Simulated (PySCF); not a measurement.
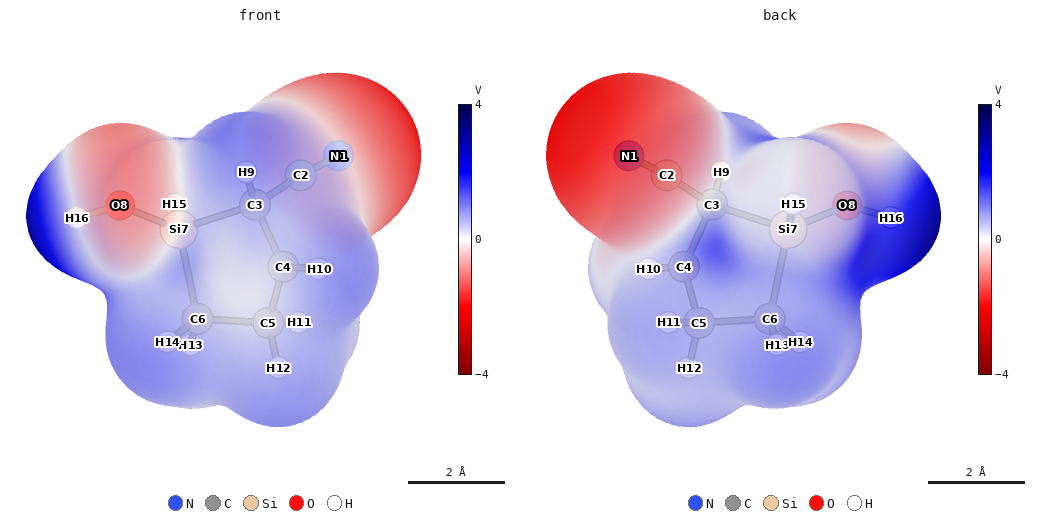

The picture shows: C₅H₈NOSi (doublet). The molecular electrostatic potential painted on the density surface at 0.002 e/bohr³, seen from the front and from behind; red is negative and blue positive.

Geometry: GFN2-xTB.

Theory: PySCF, UKS B3LYP, pcH-1 on C H N O Si, non-relativistic, mean-field spin-orbit, GIAO.

```yaml
atoms:
  - { symbol: N, position_ang: [-1.5024, 2.1342, 1.9882] }
  - { symbol: C, position_ang: [-0.8764, 1.7999, 1.0879] }
  - { symbol: C, position_ang: [-0.1555, 1.2964, -0.0458] }
  - { symbol: C, position_ang: [-1.1084, 0.4520, -0.8116] }
  - { symbol: C, position_ang: [-1.1547, -0.9781, -0.4371] }
  - { symbol: C, position_ang: [0.2784, -1.4672, -0.1494] }
  - { symbol: Si, position_ang: [1.2065, 0.0608, 0.5111] }
  - { symbol: O, position_ang: [2.5239, 0.4918, -0.3407] }
  - { symbol: H, position_ang: [0.2226, 2.1451, -0.6218] }
  - { symbol: H, position_ang: [-1.8282, 0.8901, -1.4794] }
  - { symbol: H, position_ang: [-1.7524, -1.1049, 0.4788] }
  - { symbol: H, position_ang: [-1.6391, -1.5731, -1.2146] }
  - { symbol: H, position_ang: [0.2624, -2.3186, 0.5272] }
  - { symbol: H, position_ang: [0.7303, -1.8112, -1.0813] }
  - { symbol: H, position_ang: [1.4731, 0.0346, 1.9467] }
  - { symbol: H, position_ang: [3.3125, -0.0429, -0.3696] }
```

### Where is the surface potential most negative and most positive?

The most negative region (about −2.1 V, or −48 kcal/mol for a unit charge) lies over N1, the most positive (about +3.0 V, or +69 kcal/mol for a unit charge) over H16. N1 is a likely acceptor of a hydrogen bond.

Timing: the PySCF run behind this (16 atoms in its input) took 1.7 min (wall time) on one thread of Arm Neoverse V2, with a peak memory of 0.97 GiB. The host was shared with other jobs, which can slow a run.
